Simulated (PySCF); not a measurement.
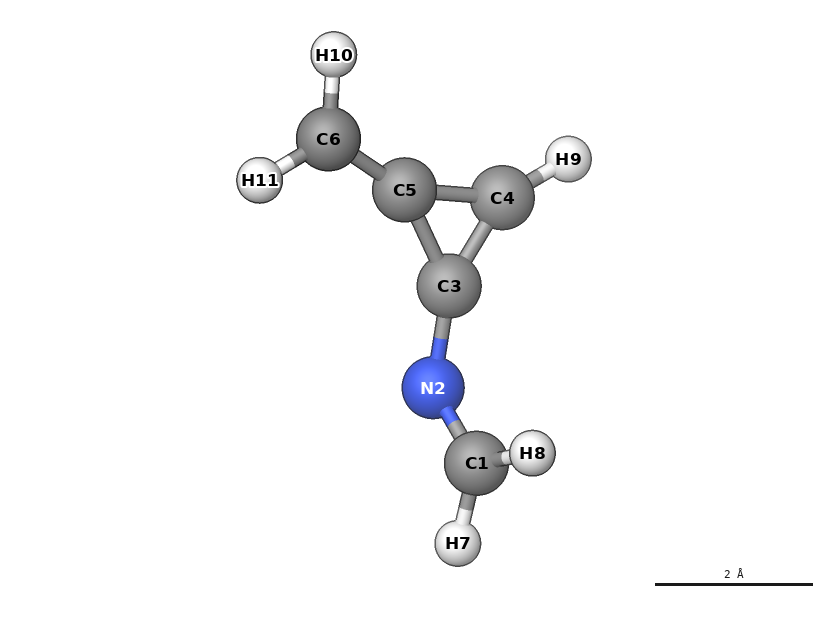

The view is orthographic, and the bar gives the scale. The geometry was computed by an optimisation with PBE0-D3(BJ)/def2-SVP. No frequency run is at hand to confirm it as a minimum.

Reconstruct the coordinates (Å) as seen: x to the right, y up, z towards the viewer, origin at the mean of the atomic positions.

```xyz
11
C5H5N
C    0.58  -2.37  -0.11
N    0.02  -1.41  -0.71
C    0.23  -0.11  -0.44
C    0.91   1.02  -0.63
C   -0.34   1.12   0.06
C   -1.32   1.78   0.70
H    0.34  -3.40  -0.42
H    1.29  -2.25   0.72
H    1.75   1.52  -1.11
H   -1.25   2.85   0.86
H   -2.20   1.25   1.07
```

Time and hardware: the PBE0-D3(BJ)/def2-SVP geometry optimisation behind this (11 atoms in its input) took 28 s on one thread (processor not recorded).
